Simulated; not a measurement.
# Transmission past a defect: armchair GaN nanoribbon (N = 4, H edges), Pt in place of one edge or surface Ga, part 2 of 5

Aim: how much does this defect scatter, and at which energies?

DFT PBE, plane waves, PAW; relaxation of a wire's period (the session's first sound run).

So far. Step 2 (Relaxing the period): The cell's length comes to 5.581 Å with spin left out.

**3. Bands of the perfect wire**

This step: DFT PBE, plane waves, PAW; channels and complex bands of a perfect wire.

At the relaxed period the Bloch states of the perfect wire are found at each energy: those that move forward count the open channels, and those that decay describe how a disturbance dies away inside the wire itself. An energy step of 0.035 eV is under the 0.039 eV that the program asks for its thermal average at 300 K.

The input, input.yaml:

```yaml
crystal:
  lattice:
    - [14.456, 0.0, 0.0]
    - [0.0, 7.0, 0.0]
    - [0.0, 0.0, 5.5810176043]
  atoms:
    - { symbol: Ga, position: [0.33125062, 0.5, 0.99861571] }
    - { symbol: Ga, position: [0.554078907, 0.5, 0.006680695] }
    - { symbol: "N", position: [0.339033713, 0.5, 0.326641737] }
    - { symbol: "N", position: [0.556713221, 0.5, 0.338568958] }
    - { symbol: H, position: [0.763009636, 0.5, 0.363975805] }
    - { symbol: H, position: [0.278394019, 0.5, 0.419571148] }
    - { symbol: Ga, position: [0.445954209, 0.5, 0.506680695] }
    - { symbol: Ga, position: [0.668782497, 0.5, 0.49861571] }
    - { symbol: "N", position: [0.443319895, 0.5, 0.838568958] }
    - { symbol: "N", position: [0.660999403, 0.5, 0.826641737] }
    - { symbol: H, position: [0.237023481, 0.5, 0.863975805] }
    - { symbol: H, position: [0.721639097, 0.5, 0.919571148] }
kpoints:
  mp_grid: { grid: [1, 1, 15] }
scf:
  occupations: { method: fermi_dirac, width: 0.05 }
hamiltonian:
  xc: pbe
output:
  transmission:
    e_range: [-1.26, 1.26]
    de: 0.035
    kmesh: [1, 1]
    reduced_basis: true
    leads: [[0, 0]]
basis:
  ecutwfc: "350 eV"
```

Started as:

```bash
$ dft run input.yaml --threads 4 --pin off --max-ram 16384MiB --backend cpu --events-out ev --progress --plain --runs-dir out
```

Numbers of over 12 decimals in the logs are rounded to 6 here.

The program printed:

```text
Warning: basis.ecutwfc = 350 eV is below the records' recommended 420 eV, and the density's cutoff is lower with it unless basis.ecutrho_ratio is high enough to keep the records' density cutoff: compare with a run at a higher cutoff
[...]
Crystal: 12 atoms, lattice volume = 564.754 Å³
Basis set: ecut = 350 eV, 8401 PW (Γ)
Bands: 50, of which v1, the nominal top of the filled ones, is band 38 counted from 1 (37 counted from 0)
Symmetry: 4 space group operations
[...]
k-points: 8 of 15 (time reversal used)
[...]
SCF iter   1: F=—  HF=-16731.860107 eV  |F-HF|=—  |Δ(HF+E_count)|=         —  Δρ=2.44e-3  dr2=1.96e-2  ethr=1.77e-3  ⟨swp⟩=7.4  Hψ=1854  notcnv=0  defer=3
[...]
SCF iter   8: F=-16731.873345 eV  HF=-16731.873345 eV  |F-HF|=1.75e-8  |Δ(HF+E_count)|=   1.80e-7  Δρ=1.09e-6  dr2=4.72e-9  ethr=1.32e-10  ⟨swp⟩=11.6  Hψ=1426  notcnv=0
SCF 1 converged in 8 iterations: F = -16731.873345 eV  dr2 = 4.72e-9
[...]
transmission: 7 of 42 steps passed
transmission: 14 of 42 steps passed
[...]
transmission: 42 of 42 steps passed
Second SCF, for the conductance: iteration 1, dr2 6.142e-9 eV
Second SCF, for the conductance: iteration 2, dr2 1.974e-9 eV
transmission: 7 of 42 steps passed
transmission: 14 of 42 steps passed
[...]
transmission: 42 of 42 steps passed
SCF converged after 8 iterations
Free energy (F): -16731.873345 eV
[...]
Internal energy: -16731.873345 eV  (E = F + TS)
E sigma→0 (E₀):  -16731.873345 eV
Fermi energy:    -1.298173 eV
[...]
--- Band table (eV; the first three rows and the last of 8) ---
  k-point 0: bands = [... 34 lower, -3.8661, -3.7943, -2.9883, -2.9230, 0.2997, 1.5418, 1.7592, 1.8282, ... 8 higher]
  k-point 1: bands = [... 34 lower, -3.8691, -3.8199, -3.0205, -2.9332, 0.3209, 1.5364, 1.7690, 1.8472, ... 8 higher]
  k-point 2: bands = [... 34 lower, -3.8989, -3.8387, -3.1098, -2.9623, 0.3862, 1.5233, 1.7920, 1.8678, ... 8 higher]
  k-point 7: bands = [... 34 lower, -4.2328, -4.0365, -3.4412, -3.3403, 1.3345, 1.5243, 1.5869, 1.6477, ... 8 higher]
--- Transmission ---
  basis      : 737 plane waves across, 7 finite elements along
  points     : 1, standing for a mesh of 1 x 1
  filling    : by a second SCF (2 iterations) under fermi_dirac of width 0.025852 eV on a mesh of 1 x 1 x 15, whose Fermi level is -1.306153 eV
  energies   : 73 from -1.260000 to 1.260000 eV about the Fermi level, 0.035000 eV apart; the leads are filled to 0.000000 eV, and channels, transmission and decay are at 0.000000 eV
  crystal 0  : N4H4Ga4, at the sites [0, 0], period 5.5810 Å: whole cells are its period
    offset         : up to 0.0000 Å between an atom of the period and one for which it stands
    channels       : 0.000000e0 a spin
    conductance    : none, crystal 0 has no channel at the energies, or these end too early or step too widely for 300 K: set another output.transmission.e_range or a lower de, or, where they end at an eighth of basis.ecutwfc, a higher one
    slowest decay  : 0.4067 /Å at (0.0000, 0.0000)
```

Elapsed: 2.5 min, on 4 threads of Arm Neoverse V2, shared host; peak memory 1.3 GiB.

In the SCF lines HF is the Harris–Foulkes energy and dr2 the Hartree energy of the density residual, in eV; the loop may stop once dr2 is under the threshold and the program's other checks hold. Hψ counts applications of the Hamiltonian.

Numbers from this step:

```
channels at the energy nearest the Fermi level, one spin        : 0
slowest decay in the lead at the energy nearest the Fermi level : 0.4067 Å⁻¹
band gap                                                        : 3.223 eV
```

The open channels of the lead, one spin stays at 0 for energy from -1.26 to 1.26 eV.

The slowest values at each energy, most degenerate partners merged, listed up to 1.5 1/Å. The Im kz of the slowest decaying states by energy, zero at the Fermi level:

```csv
energy (eV),decay 1 (Å⁻¹),decay 2 (Å⁻¹),decay 3 (Å⁻¹),decay 4 (Å⁻¹)
-1.190,0.278,0.396,0.397,0.524
-1.015,0.314,0.402,0.404,0.542
-0.805,0.348,0.405,0.410,0.561
-0.595,0.374,0.408,0.414,0.578
-0.385,0.395,0.409,0.417,0.592
-0.210,0.408,0.410,0.417,0.603
0.000,0.407,0.416,0.423,0.614
0.210,0.404,0.413,0.434,0.624
0.385,0.401,0.408,0.441,0.632
0.595,0.395,0.401,0.446,0.641
0.805,0.388,0.391,0.449,0.635
1.015,0.377,0.380,0.450,0.618
1.190,0.362,0.372,0.448,0.602
```

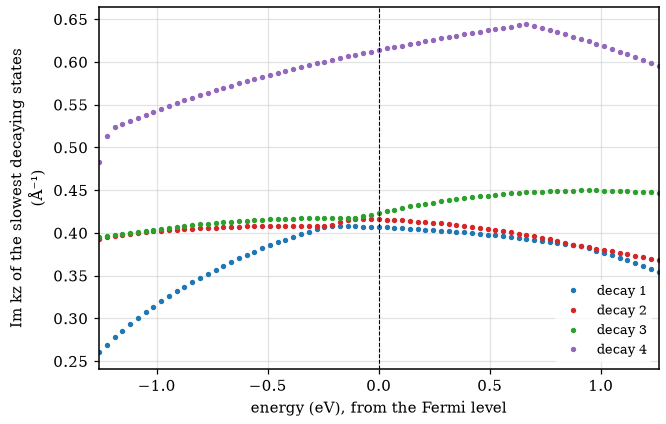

Im kz of the slowest decaying states against energy.

By hand: a barrier of this wire, of length L, would pass T ∝ exp(−2κL) at this energy; with κ = 0.407 Å⁻¹ one decade takes ln 10 / (2κ) = 2.83 Å.

At the computed energy nearest the Fermi level there are 0 channels a spin; the gap is 3.22 eV.

(Continued in part 3 of 5.)

[Logs are printed without paths, hosts, clocks, repeated set-up lines and the standing remarks that a program may print on its own settings, such as how far it seeks lower states.]

[Hosts, paths, dates, database ids (printed as entryN), source tags and the programs' standing remarks are cut or masked in the printed files.]
